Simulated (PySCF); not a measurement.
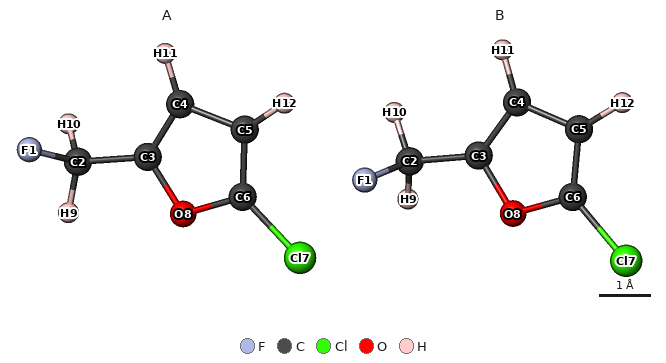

Two geometries of C5H4ClFO, drawn at one scale. One is the start of a relaxation, the other its converged end. Style: ball-and-stick. Shown at a tilt.

These are results of PySCF, PBE0-D3(BJ)/def2-SVP geometry optimisation, gas phase, not measurements. 

**Which geometry has the lower energy?**

Structure B is the relaxed one. The start comes from GFN2-xTB. Its atoms were then displaced at random by about 0.01 Å. The energy falls by 4.29 kcal/mol in 10 geometry steps. F1 moves most after the best rigid fit: 0.61 Å. By element the largest moves are F 0.61 Å, H 0.49 Å, Cl 0.27 Å, O 0.16 Å, C 0.13 Å. Among the contacts that change: C3–C4 1.332 → 1.366 Å, C2–C3 1.503 → 1.478 Å, C4–H11 1.064 → 1.088 Å, F1–C2 1.398 → 1.376 Å. Bond angles that change, for instance: C3–C4–H11 130.7° → 126.0°, F1–C2–H10 104.5° → 108.8°, C4–C3–O8 113.2° → 109.5°. Among other motions, torsion angles change about C2–C3 by about 35°. The run took 2.1 min on 1 thread of Arm Neoverse N1, on a shared host.
